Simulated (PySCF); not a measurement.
C2H6BCl3O

```yaml
atoms:
  - { symbol: Cl, position_ang: [0.9394, 1.1027, 1.6797] }
  - { symbol: B, position_ang: [-0.4742, -0.0423, 1.7780] }
  - { symbol: Cl, position_ang: [0.0188, -1.8071, 1.6975] }
  - { symbol: Cl, position_ang: [-1.7906, 0.3907, 0.5964] }
  - { symbol: C, position_ang: [-2.3586, -0.5106, 3.5078] }
  - { symbol: O, position_ang: [-1.1060, 0.1551, 3.2431] }
  - { symbol: C, position_ang: [-0.2016, 0.0466, 4.3622] }
  - { symbol: H, position_ang: [-2.1767, -1.5869, 3.6217] }
  - { symbol: H, position_ang: [-3.0124, -0.3151, 2.6565] }
  - { symbol: H, position_ang: [-2.7684, -0.0750, 4.4249] }
  - { symbol: H, position_ang: [0.0583, -1.0090, 4.5136] }
  - { symbol: H, position_ang: [0.6849, 0.6334, 4.1168] }
  - { symbol: H, position_ang: [-0.7165, 0.4611, 5.2352] }
```

Geometry: PBE0-D3(BJ)/def2-SVPD.

Level of theory: PySCF, wB97M-D3(BJ)/def2-SVPD, SCF density, gas phase.

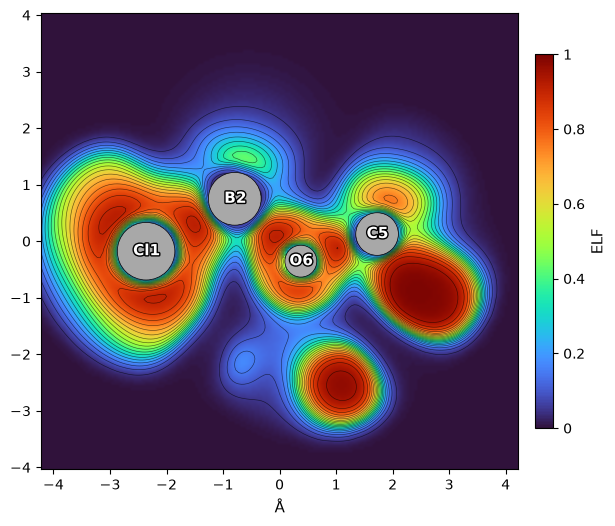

Figure 1. Electron localisation function on the plane of atoms Cl1, B2 and O6. Grey discs cover the atomic cores.

Q: Read the bonding off the picture.

A: The section cuts through Cl, B, C and O sites.
C–O (1.44 Å): the ELF peaks at about 0.90 between the atoms; a shared but strongly polarised pair.
B–O (1.61 Å): the ELF peaks at about 0.90 between the atoms (a polar covalent bond).
B–Cl (1.82 Å): the ELF peaks at about 0.90 between the atoms (a shared but strongly polarised pair).
The ELF also peaks beside Cl1, away from the bonds: lone-pair regions.

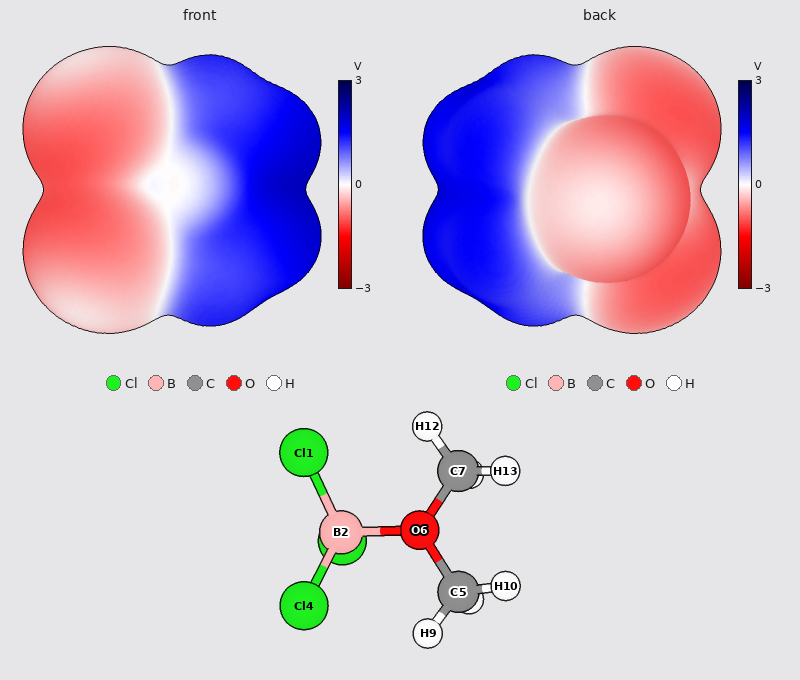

Figure 2. The molecular electrostatic potential painted on the density surface at 0.002 e/bohr³, seen from the front and from behind; the colour scale runs from red (negative) to blue (positive). The bare structure is drawn below in the same view.

Q: Describe the electrostatic potential map.

A: The most negative region (about −1.0 V) lies over Cl1, Cl3 and Cl4, the most positive (about +2.0 V) over H10 and H13.

Q: What dipole moment does the calculation give?

A: Its dipole moment is 6.27 D.

Time and hardware: the PySCF run behind this (13 atoms in its input) took 85 s (wall time) on one thread of Arm Neoverse V1, with a peak memory of 0.86 GiB. The host was shared with other jobs, which can slow a run.
